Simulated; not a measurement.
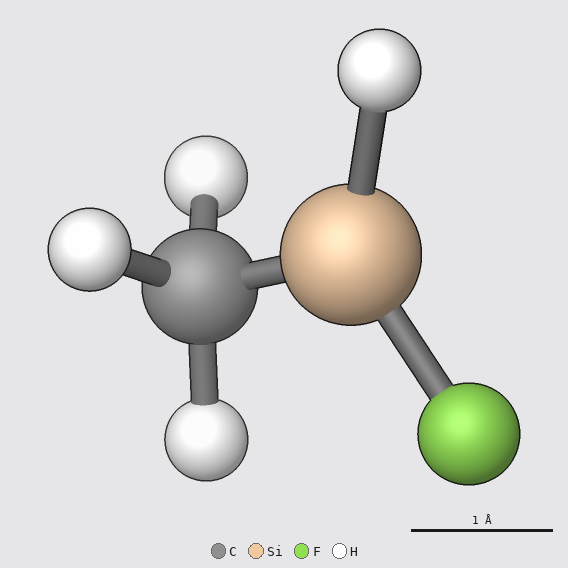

Starting geometry of the run.

The calculation was set up as follows.

```yaml
crystal:
  periodic: [false, false, false]
  atoms:
    - {symbol: C, position_ang: [-0.496019, 0.279010, -0.177631]}
    - {symbol: Si, position_ang: [0.568481, -0.289911, 0.195787]}
    - {symbol: F, position_ang: [0.285140, -1.771394, 0.459665]}
    - {symbol: H, position_ang: [-1.294596, -0.530122, -0.192609]}
    - {symbol: H, position_ang: [-0.187400, 0.708598, -1.195571]}
    - {symbol: H, position_ang: [-0.616461, 1.096284, 0.619022]}
    - {symbol: H, position_ang: [1.740855, 0.507536, 0.291337]}
basis:
  gaussian: {orbitals: def2-SVP}
total_charge: 1
hamiltonian: {xc: pbe, dispersion: d4}
relax: {f_tol: 0.03, max_steps: 250}
```

It was started with:

```sh
dft run in.yaml --threads 2 --pin off --events-out ev --progress --plain --max-ram 4352MiB
```

What the program printed (its end):

```
734 factors; their error is unknown
mean field -11675.86044769 eV, -429.0799572702 hartree, gradient 1.8e-5 eV, S^2 0.000000; 1 other end points of the search recorded, 0 dependent functions left out
the calculation of the forces begins
reference -11675.86047519 eV, -429.0799582808 hartree; 16, 16 occupied and 50, 50 virtual orbitals, 734 factors
Total energy: -11675.93936065 eV, -429.0828572680 hartree
Atom 0 at    -0.713043     0.408324    -0.257086 Å, force    -0.001627    -0.010956     0.005894 eV/Å
Atom 1 at     0.809288    -0.421185     0.281050 Å, force     0.007311     0.000885    -0.000950 eV/Å
Atom 2 at     0.783562    -1.977298     0.617966 Å, force    -0.007123     0.009043    -0.003473 eV/Å
Atom 3 at    -1.571355    -0.292047    -0.306497 Å, force     0.002812    -0.000469    -0.000084 eV/Å
Atom 4 at    -0.536075     0.874641    -1.254614 Å, force     0.001640     0.000709    -0.001142 eV/Å
Atom 5 at    -0.935055     1.241682     0.450270 Å, force    -0.001517     0.002858    -0.000403 eV/Å
Atom 6 at     2.162679     0.165884     0.468911 Å, force    -0.001495    -0.002070     0.000157 eV/Å
Dipole moment:     0.019817     0.648424    -0.137865 e Å
```

The calculation behind this (7 atoms in its input) took 18 s of wall time on 2 threads of Intel Xeon Platinum 8259CL. The host was shared, so the time is rough. The program was a development build.
